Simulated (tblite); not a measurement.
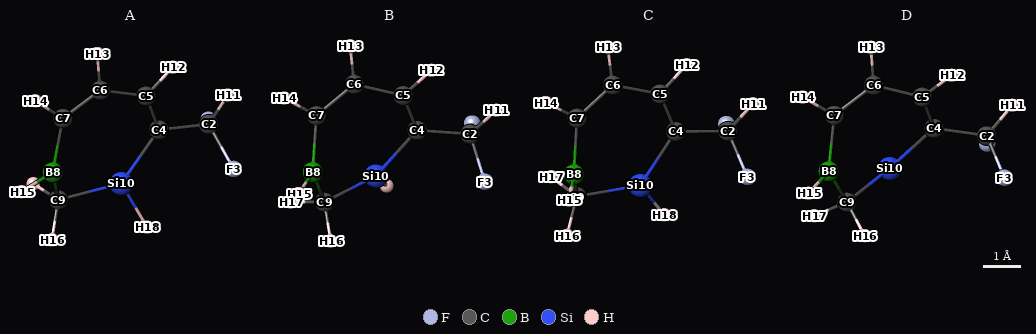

4 geometries from one relaxation of C6H8BF2Si (charge +1), in shuffled order. The picture is a ball-and-stick view, seen at a tilt.

Level of theory: tblite, GFN2-xTB geometry optimisation, gas phase. 

Question: Order the frames from highest to lowest energy.

Answer: A, C, B, D. They are steps 0, 76, 123, 198, at +0.946 eV, +0.043 eV, +0.018 eV relative to the last. The atom that moves furthest after the best rigid fit is an H atom (2.23 Å). By element the largest moves are H 2.23 Å, F 0.68 Å, Si 0.62 Å, C 0.37 Å, B 0.06 Å. Among the contacts that change: C–F 1.413 → 1.354 Å, C–C 1.297 → 1.350 Å, H–Si 1.496 → 1.456 Å, C–C 1.485 → 1.511 Å. Bond angles that change, for instance: C–Si–H 111.3° → 129.9°, C–Si–C 127.6° → 111.9°, B–C–Si 104.6° → 115.5°. Among other motions, torsion angles change about C–Si by about 60°, C–C by about 25°. Over 198 geometry steps the energy falls by 0.946 eV.

Cost: the GFN2-xTB geometry optimisation behind this (18 atoms in its input) took 1.9 s on one thread of Arm Neoverse V1, with a peak memory of 0.18 GiB. The host was shared with other jobs.
